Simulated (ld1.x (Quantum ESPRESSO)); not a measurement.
# As: generating and testing an RRKJ potential

Do these settings give a usable potential? It is generated, then checked for transferability, scattering, ghosts and hardness.

The numbers are computed with ld1.x (Quantum ESPRESSO) 7.5 (PBE, scalar-relativistic, spin-unpolarised reference atom).

## Step 1: Settings

Typed settings, in words:

```
element                        : arsenic (As, Z = 33)
type                           : norm-conserving RRKJ (Kleinman–Bylander form)
frozen core                    : [Ne]
valence charge                 : 23
reference configuration        : 3s2 3p6 3d10 4s2 4p3
partial waves                  : 3s (bound): rc 0.95 bohr; 3p (bound): rc 0.70 bohr; 3d (bound): rc 0.95 bohr
occupied shells without a wave : 4p, 4s
local potential                : all-electron potential smoothed inside 0.55 bohr (lloc = -2)
core correction                : Bessel-smoothed model core inside 0.65 bohr
```

The nodes and maxima of the atom's own shells, from an earlier all-electron run, set the scale for the radii.

All-electron outer shells of the reference configuration (PBE, scalar-relativistic, ld1.x):

```
shell  level (eV)  outermost node (bohr)  outermost maximum (bohr)
   2s    -1486.76                   0.06                      0.17
   2p    -1303.65                      –                      0.14
   3s     -190.31                   0.25                      0.52
   3p     -133.68                   0.22                      0.52
   3d      -40.65                      –                      0.47
   4s      -14.49                   0.73                      1.61
   4p       -5.19                   0.78                      2.00
```

## Step 2: Generation

As.in

```
 &input
   title='As', zed=33., rel=1, dft='PBE', iswitch=3,
   config='[Ar] 3d10 4s2 4p3',
   nld=3, rlderiv=1.05, eminld=-16.0, emaxld=5.0, deld=0.04
 /
 &inputp
   pseudotype=2, tm=.false., rho0=0.005, lloc=-2, rcloc=0.55,
   nlcc=.true., new_core_ps=.true., rcore=0.65,
   file_pseudopw='As.UPF', file_wfcaegen='ae.wfc', file_wfcncgen='nc.wfc', file_beta='beta', file_chi='chi'
 /
3
3S  1  0   2.00   0.00  0.95  0.95  0.0
3P  2  1   6.00   0.00  0.70  0.70  0.0
3D  3  2  10.00   0.00  0.95  0.95  0.0
 &test
   configts(1)='3s2 3p6 3d10 4s2 4p3'
 /
```

Launch:

```bash
$ ld1.x < As.in > As.out
```

Output in As.out (without the banner and most projector matrices):

```text
     Program LD1 v.7.5
     --------------------------- All-electron run ----------------------------

     As
     scalar relativistic calculation

     atomic number is 33.00
     dft =PBE   lsd =0 sic =0 latt =0  beta=0.20 tr2=1.0E-14
     Exchange-correlation= PBE
                           (   1   4   3   4   0   0   0)
     mesh =1209 r(mesh) =  99.83237 a.u. xmin = -7.00 dx = 0.01250
     1 Ry =  13.60569312 eV, c = 137.03599908

     n l     nl                  e(Ry)          e(Ha)          e(eV)
     1 0     1S 1( 2.00)      -861.3695      -430.6848    -11719.5295
     2 0     2S 1( 2.00)      -109.2749       -54.6374     -1486.7602
     2 1     2P 1( 6.00)       -95.8167       -47.9084     -1303.6530
     3 0     3S 1( 2.00)       -13.9872        -6.9936      -190.3057
     3 1     3P 1( 6.00)        -9.8251        -4.9126      -133.6776
     3 2     3D 1(10.00)        -2.9874        -1.4937       -40.6457
     4 0     4S 1( 2.00)        -1.0653        -0.5326       -14.4939
     4 1     4P 1( 3.00)        -0.3818        -0.1909        -5.1949

     final scf error:  5.2E-15 reached in  40 iterations

     Etot =   -4521.616832 Ry,   -2260.808416 Ha,  -61519.731037 eV

     Ekin =    4608.673546 Ry,    2304.336773 Ha,   62704.197967 eV
     Encl =  -10898.739009 Ry,   -5449.369505 Ha, -148284.898385 eV
     Eh   =    1935.664236 Ry,     967.832118 Ha,   26336.053587 eV
     Exc  =    -167.215605 Ry,     -83.607802 Ha,   -2275.084206 eV

     normalization and overlap integrals

     s(1S/1S) =  1.000000  <r> =   0.0455  <r2> =    0.0028  r(max) =   0.0296
     s(2S/2S) =  1.000000  <r> =   0.2028  <r2> =    0.0485  r(max) =   0.1701
     s(2P/2P) =  1.000000  <r> =   0.1772  <r2> =    0.0385  r(max) =   0.1358
     s(3S/3S) =  1.000000  <r> =   0.5983  <r2> =    0.4125  r(max) =   0.5239
     s(3P/3P) =  1.000000  <r> =   0.6172  <r2> =    0.4477  r(max) =   0.5239
     s(3D/3D) =  1.000000  <r> =   0.6783  <r2> =    0.5823  r(max) =   0.4740
     s(4S/4S) =  1.000000  <r> =   1.9394  <r2> =    4.3371  r(max) =   1.6136
     s(4P/4P) =  1.000000  <r> =   2.5548  <r2> =    7.7624  r(max) =   1.9957

     ------------------------ End of All-electron run ------------------------

     --------------------- Generating NC pseudopotential ---------------------

      Generating local potential from pseudized AE potential:
      Matching radius rcloc =   0.5500
      Enforcing V''(0)=0 (lloc=-2)

      Local pseudo, rcloc= 0.551 Estimated cut-off energy=   100.82 Ry

      Computing core charge for nlcc:

       r > 0.66 : true rho core
      Core charge pseudized with two Bessel functions
      Integrated core pseudo-charge :   5.57

      Wfc   3S  rcut= 0.955  Estimated cut-off energy=       59.06 Ry
      Using 4 Bessel functions for this wfc, rho(0) = 0.005
      This function has    0 nodes for 0 < r <    0.955

      Wfc   3P  rcut= 0.707  Estimated cut-off energy=      356.22 Ry
      This function has    0 nodes for 0 < r <    0.707

      Wfc   3D  rcut= 0.955  Estimated cut-off energy=      258.23 Ry
      This function has    0 nodes for 0 < r <    0.955

     ------------------- End of pseudopotential generation -------------------

     [... the all-electron block is printed once more ...]


     Computing logarithmic derivative in   1.04840
     Computing logarithmic derivative in   1.04840
     Computing the partial wave expansion
     R is outside the sphere for l=    0 j= 0.00
     R is outside the sphere for l=    1 j= 0.00
     R is outside the sphere for l=    2 j= 0.00

     ---------------------- Testing the pseudopotential ----------------------

     As
     scalar relativistic calculation

     atomic number is 33.00   valence charge is 23.00
     dft =PBE   lsd =0 sic =0 latt =0  beta=0.20 tr2=1.0E-14
     mesh =1209 r(mesh) =  99.83237 xmin = -7.00 dx = 0.01250

     n l     nl             e AE (Ry)        e PS (Ry)    De AE-PS (Ry)
     1 0     3S   1( 2.00)      -13.98721      -13.98719       -0.00002
     2 1     3P   1( 6.00)       -9.82512       -9.82528        0.00015
     3 2     3D   1(10.00)       -2.98741       -2.98743        0.00002
     2 0     4S   1( 2.00)       -1.06528       -1.05712       -0.00816  !
     3 1     4P   1( 3.00)       -0.38182       -0.38375        0.00193

     eps = 2.0E-15  iter = 18

     Etot =   -4521.616832 Ry,   -2260.808416 Ha,  -61519.731037 eV
     Etotps =  -656.024291 Ry,    -328.012146 Ha,   -8925.665187 eV

     Ekin =     377.560728 Ry,     188.780364 Ha,    5136.975395 eV
     Encl =   -1499.759885 Ry,    -749.879943 Ha,  -20405.272760 eV
     Ehrt =     546.604935 Ry,     273.302467 Ha,    7436.939000 eV
     Ecxc =     -60.144575 Ry,     -30.072288 Ha,    -818.308632 eV
     (Ecc =      -4.160642 Ry,      -2.080321 Ha,     -56.608412 eV)
     Epseu=     -20.285493 Ry,     -10.142746 Ha,    -275.998191 eV

     ---------------------- End of pseudopotential test ----------------------
```

Wall time 1.8 s (1 thread of Neoverse-V1, shared host). (Generation and the later configuration tests together.)

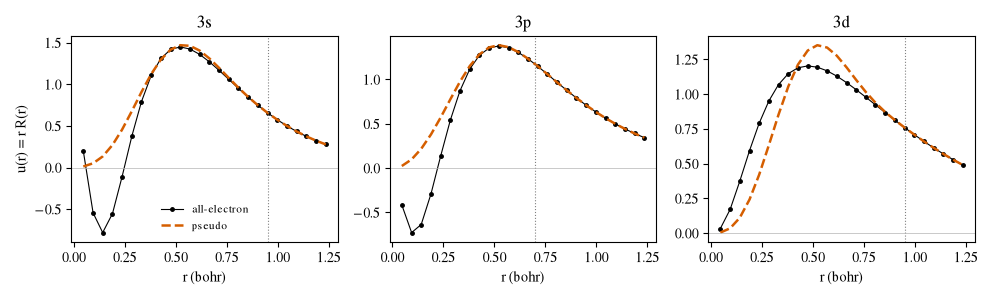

Bound waves of the atom and their pseudo partners (3s, 3p, 3d), with the matching radii dotted. The curves join 26 sampled radii, too few to resolve the innermost nodes.

## Step 3: Testing the new file in other configurations

As.test.in

```
 &input
   title='As', zed=33., rel=1, dft='PBE', iswitch=2,
   config='[Ar] 3d10 4s2 4p3'
 /
 &test
   file_pseudo='As.UPF', nconf=8,
   configts(1)='3s2 3p6 3d10 4s2 4p3',
   configts(2)='3s2 3p6 3d10 4s2 4p2',
   configts(3)='3s2 3p6 3d10 4s2 4p1',
   configts(4)='3s2 3p6 3d10 4s2 4p0',
   configts(5)='3s2 3p6 3d10 4s1 4p4',
   configts(6)='3s2 3p6 3d10 4s1 4p3',
   configts(7)='3s2 3p6 3d9 4s2 4p4',
   configts(8)='3s2 3p6 3d10 4s1 4p0'
 /
```

Launch:

```bash
$ ld1.x < As.test.in > As.test.out
```

As.test.out, the pseudopotential blocks:

```text
     ---------------------- Testing the pseudopotential ----------------------

     As
     scalar relativistic calculation

     atomic number is 33.00   valence charge is 23.00
     dft =PBE   lsd =0 sic =0 latt =0  beta=0.20 tr2=1.0E-14
     mesh =1209 r(mesh) =  99.83237 xmin = -7.00 dx = 0.01250

     n l     nl             e AE (Ry)        e PS (Ry)    De AE-PS (Ry)
     1 0     3S   1( 2.00)      -13.98721      -13.98719       -0.00002
     2 1     3P   1( 6.00)       -9.82512       -9.82528        0.00015
     3 2     3D   1(10.00)       -2.98741       -2.98743        0.00002
     2 0     4S   1( 2.00)       -1.06528       -1.05712       -0.00816  !
     3 1     4P   1( 3.00)       -0.38182       -0.38375        0.00193

     eps = 8.6E-16  iter = 24

     Etot =   -4521.616832 Ry,   -2260.808416 Ha,  -61519.731037 eV
     Etotps =  -656.024291 Ry,    -328.012145 Ha,   -8925.665179 eV

     Ekin =     377.560730 Ry,     188.780365 Ha,    5136.975429 eV
     Encl =   -1499.759887 Ry,    -749.879943 Ha,  -20405.272780 eV
     Ehrt =     546.604935 Ry,     273.302467 Ha,    7436.939002 eV
     Ecxc =     -60.144575 Ry,     -30.072288 Ha,    -818.308633 eV
     (Ecc =      -4.160642 Ry,      -2.080321 Ha,     -56.608412 eV)
     Epseu=     -20.285493 Ry,     -10.142747 Ha,    -275.998197 eV

     ---------------------- End of pseudopotential test ----------------------

     ---------------------- Testing the pseudopotential ----------------------

     As
     [...]
     n l     nl             e AE (Ry)        e PS (Ry)    De AE-PS (Ry)
     1 0     3S   1( 2.00)      -14.70548      -14.71752        0.01203  !
     2 1     3P   1( 6.00)      -10.54334      -10.55551        0.01217  !
     3 2     3D   1(10.00)       -3.70427       -3.71609        0.01183  !
     2 0     4S   1( 2.00)       -1.71657       -1.72433        0.00777  !
     3 1     4P   1( 2.00)       -0.98044       -1.00275        0.02231  !

     eps = 7.0E-15  iter = 21

     Etot =   -4520.944389 Ry,   -2260.472195 Ha,  -61510.581986 eV
     Etotps =  -655.340145 Ry,    -327.670073 Ha,   -8916.356909 eV
     dEtot_ae =       0.672443 Ry
     dEtot_ps =       0.684145 Ry,   Delta E=      -0.011702 Ry

     [...]
     ---------------------- End of pseudopotential test ----------------------

     ---------------------- Testing the pseudopotential ----------------------

     As
     [...]
     n l     nl             e AE (Ry)        e PS (Ry)    De AE-PS (Ry)
     1 0     3S   1( 2.00)      -15.55695      -15.58012        0.02316  !
     2 1     3P   1( 6.00)      -11.39456      -11.41784        0.02328  !
     3 2     3D   1(10.00)       -4.55237       -4.57524        0.02287  !
     2 0     4S   1( 2.00)       -2.45831       -2.48758        0.02927  !
     3 1     4P   1( 1.00)       -1.66610       -1.71570        0.04960  !

     eps = 4.4E-15  iter = 26

     Etot =   -4519.627442 Ry,   -2259.813721 Ha,  -61492.664003 eV
     Etotps =  -653.987688 Ry,    -326.993844 Ha,   -8897.955790 eV
     dEtot_ae =       1.989390 Ry
     dEtot_ps =       2.036602 Ry,   Delta E=      -0.047212 Ry

     [...]
     ---------------------- End of pseudopotential test ----------------------

     ---------------------- Testing the pseudopotential ----------------------

     As
     [...]
     n l     nl             e AE (Ry)        e PS (Ry)    De AE-PS (Ry)
     1 0     3S   1( 2.00)      -16.51665      -16.54974        0.03309  !
     2 1     3P   1( 6.00)      -12.35369      -12.38696        0.03327  !
     3 2     3D   1(10.00)       -5.50623       -5.53937        0.03314  !
     2 0     4S   1( 2.00)       -3.26556       -3.32402        0.05846  !
     3 1     4P   1( 0.00)       -2.41608       -2.50193        0.08585  !

     eps = 9.7E-15  iter = 17

     Etot =   -4517.591313 Ry,   -2258.795657 Ha,  -61464.961066 eV
     Etotps =  -651.884366 Ry,    -325.942183 Ha,   -8869.338642 eV
     dEtot_ae =       4.025519 Ry
     dEtot_ps =       4.139924 Ry,   Delta E=      -0.114406 Ry

     [...]
     ---------------------- End of pseudopotential test ----------------------

     ---------------------- Testing the pseudopotential ----------------------

     As
     [...]
     n l     nl             e AE (Ry)        e PS (Ry)    De AE-PS (Ry)
     1 0     3S   1( 2.00)      -14.11229      -14.10428       -0.00801  !
     2 1     3P   1( 6.00)       -9.94968       -9.94182       -0.00786  !
     3 2     3D   1(10.00)       -3.10880       -3.10163       -0.00718  !
     2 0     4S   1( 1.00)       -1.12970       -1.11857       -0.01114  !
     3 1     4P   1( 4.00)       -0.42908       -0.42747       -0.00162

     eps = 5.0E-15  iter = 25

     Etot =   -4520.924689 Ry,   -2260.462344 Ha,  -61510.313946 eV
     Etotps =  -655.341898 Ry,    -327.670949 Ha,   -8916.380751 eV
     dEtot_ae =       0.692143 Ry
     dEtot_ps =       0.682393 Ry,   Delta E=       0.009751 Ry

     [...]
     ---------------------- End of pseudopotential test ----------------------

     ---------------------- Testing the pseudopotential ----------------------

     As
     [...]
     n l     nl             e AE (Ry)        e PS (Ry)    De AE-PS (Ry)
     1 0     3S   1( 2.00)      -14.83143      -14.83490        0.00347
     2 1     3P   1( 6.00)      -10.66872      -10.67231        0.00359
     3 2     3D   1(10.00)       -3.82638       -3.83047        0.00410
     2 0     4S   1( 1.00)       -1.78309       -1.78686        0.00376
     3 1     4P   1( 3.00)       -1.03360       -1.05096        0.01736  !

     eps = 4.0E-15  iter = 22

     Etot =   -4520.201533 Ry,   -2260.100767 Ha,  -61500.474919 eV
     Etotps =  -654.611313 Ry,    -327.305656 Ha,   -8906.440638 eV
     dEtot_ae =       1.415299 Ry
     dEtot_ps =       1.412978 Ry,   Delta E=       0.002321 Ry

     [...]
     ---------------------- End of pseudopotential test ----------------------

     ---------------------- Testing the pseudopotential ----------------------

     As
     [...]
     n l     nl             e AE (Ry)        e PS (Ry)    De AE-PS (Ry)
     1 0     3S   1( 2.00)      -14.82453      -14.82851        0.00398
     2 1     3P   1( 6.00)      -10.64470      -10.65329        0.00859  !
     3 2     3D   1( 9.00)       -3.77219       -3.76213       -0.01006  !
     2 0     4S   1( 2.00)       -1.23125       -1.21434       -0.01691  !
     3 1     4P   1( 4.00)       -0.47511       -0.47201       -0.00310

     eps = 4.1E-15  iter = 26

     Etot =   -4518.669653 Ry,   -2259.334826 Ha,  -61479.632622 eV
     Etotps =  -653.079902 Ry,    -326.539951 Ha,   -8885.604728 eV
     dEtot_ae =       2.947179 Ry
     dEtot_ps =       2.944389 Ry,   Delta E=       0.002790 Ry

     [...]
     ---------------------- End of pseudopotential test ----------------------

     ---------------------- Testing the pseudopotential ----------------------

     As
     [...]
     n l     nl             e AE (Ry)        e PS (Ry)    De AE-PS (Ry)
     1 0     3S   1( 2.00)      -17.68218      -17.71559        0.03341  !
     2 1     3P   1( 6.00)      -13.51742      -13.55127        0.03385  !
     3 2     3D   1(10.00)       -6.65894       -6.69433        0.03538  !
     2 0     4S   1( 1.00)       -4.18762       -4.27531        0.08769  !
     3 1     4P   1( 0.00)       -3.27438       -3.39640        0.12203  !

     eps = 1.7E-15  iter = 15

     Etot =   -4513.868824 Ry,   -2256.934412 Ha,  -61414.314022 eV
     Etotps =  -648.088536 Ry,    -324.044268 Ha,   -8817.693739 eV
     dEtot_ae =       7.748008 Ry
     dEtot_ps =       7.935754 Ry,   Delta E=      -0.187747 Ry

     [...]
     ---------------------- End of pseudopotential test ----------------------
```

Excitation and ionisation energies from 3s2 3p6 3d10 4s2 4p3, with the error of the potential.

| valence configuration | charge | ΔE all-electron (eV) | error AE − PS (meV) |
| --- | --- | --- | --- |
| 3s2 3p6 3d10 4s2 4p2 | +1 | 9.149 | -159 |
| 3s2 3p6 3d10 4s2 4p1 | +2 | 27.067 | -642 |
| 3s2 3p6 3d10 4s2 4p0 | +3 | 54.770 | -1557 |
| 3s2 3p6 3d10 4s1 4p4 | 0 | 9.417 | +133 |
| 3s2 3p6 3d10 4s1 4p3 | +1 | 19.256 | +32 |
| 3s2 3p6 3d9 4s2 4p4 | 0 | 40.098 | +38 |
| 3s2 3p6 3d10 4s1 4p0 | +4 | 105.417 | -2554 |

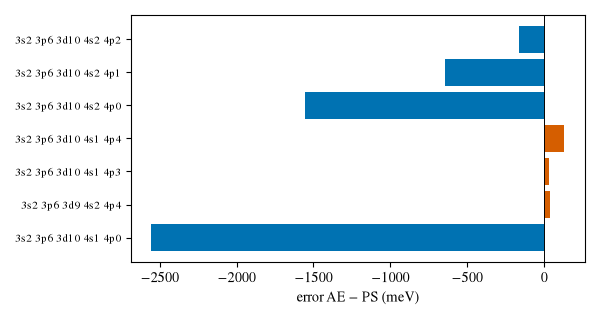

Error of the potential in each test configuration.

## Step 4: Scattering by logarithmic derivatives

Taken from the files of the generation run. The phase is arctan(r·u′/u) with u = r·R, unwrapped, with energies in Ry. A pole is an energy at which the radial function vanishes at the test radius. The pseudo phase is shifted by a multiple of π to meet the all-electron one at the reference energy. Levels narrower than the energy grid can be missing from the poles. The last column is the largest difference on the grid between −1 and +1 Ry.

| channel | radius (bohr) | reference (Ry) | poles AE | poles PS | window around the reference with phases within 0.05 rad (Ry) | largest difference near zero (rad) |
| --- | --- | --- | --- | --- | --- | --- |
| s | 1.05 | -13.99 | -12.24 | -12.24 | the whole range | 0.008 |
| p | 1.05 | -9.83 | -7.79 | -7.79 | the whole range | 0.003 |
| d | 1.05 | -2.99 | -0.69 | -0.64 | the whole range | 0.009 |

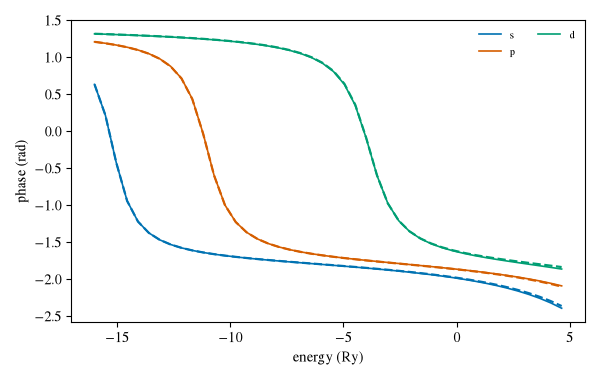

All-electron (solid) and pseudo (dashed) phases against energy.

## Step 5: Cutoff and ghost test in a Bessel basis

A separate test, outside the generator: the pseudo-atom's Hamiltonian at the reference potential is diagonalised in spherical Bessel functions j_l(qr) that vanish at 20 bohr, with q² up to the cutoff.

All-electron valence levels (Ry): 3s -13.9872, 4s -1.0653, 3p -9.8251, 4p -0.3818, 3d -2.9874. The lowest levels of each channel (Ry) by cutoff; the last column sums, over occupied levels, occupation times the distance from the level at 400 Ry. A positive value at high cutoff is not a bound level.

```tsv
cutoff (Ry)	s #1	s #2	p #1	p #2	d #1	f #1	Σ f·Δε (mRy)
8	-9.0826	-0.4960	-2.0560	-0.0202	0.0585	0.1127	89094.1
15	-10.9122	-0.7261	-4.1108	-0.0850	0.0562	0.1127	72428.7
25	-11.3599	-0.8301	-6.2787	-0.1724	0.0482	0.1127	57975.8
40	-11.5284	-0.8406	-8.2241	-0.2711	-0.0604	0.1127	44563.0
55	-12.0936	-0.8816	-9.2117	-0.3340	-0.3680	0.1127	34159.8
90	-13.3258	-0.9921	-9.7517	-0.3785	-1.6811	0.1127	14970.8
120	-13.7991	-1.0379	-9.7715	-0.3818	-2.5774	0.1127	4840.4
180	-13.9845	-1.0568	-9.7958	-0.3824	-2.9823	0.1127	236.3
260	-13.9871	-1.0571	-9.8231	-0.3836	-2.9870	0.1127	15.3
300	-13.9872	-1.0571	-9.8246	-0.3837	-2.9873	0.1127	2.5
400	-13.9872	-1.0571	-9.8249	-0.3837	-2.9874	0.1127	0.0
```

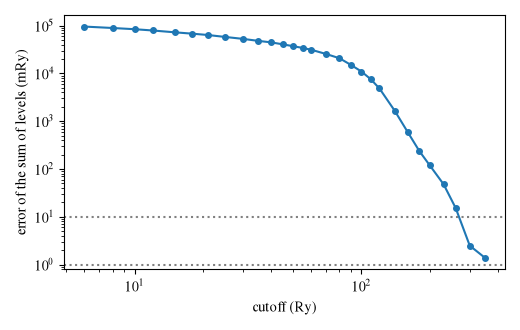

Occupation-weighted error of the valence levels against the cutoff; the dotted lines mark 10 and 1 mRy.

The sum stays within 10 mRy from 300 Ry and within 1 mRy only somewhere over 300 Ry. The sum leaves out empty levels, which can need more. Ghost test: no level below the all-electron spectrum of its channel (s, p, d, f tested).

## Step 6: Summary of results

| quantity | value |
| --- | --- |
| cutoffs for 10 and 1 mRy, occupied levels | 300 Ry and over 300 Ry |
| bound ghosts | none found |
| largest miss of a reference level | 111 meV (4s) |
| largest test error (AE − PS) | -2554 meV, for 3s2 3p6 3d10 4s1 4p0 |
| largest phase difference near zero energy, channels read | 0.009 rad |

In words: Already in the reference configuration the 4s level is off by 111 meV; it has no partial wave or projector of its own. By total energies transferability is poor: the largest error is 2554 meV on 105.4 eV, for 3s2 3p6 3d10 4s1 4p0. That test lies far up in energy; among those under 40 eV, nearer to bonding, the largest error is 642 meV. The potential is very hard: the looser tolerance needs 300 Ry. The tighter tolerance needs over 300 Ry, and converged work needs a cutoff nearer that. The slowest occupied level is 3p: taken alone it needs 300 Ry to come within 1 mRy, against 230 Ry for 3d. No bound ghost shows below the valence levels. Near zero energy the phases of the channels with partial waves agree within 0.009 rad. These are tests on the free atom; a crystal test is still owed.
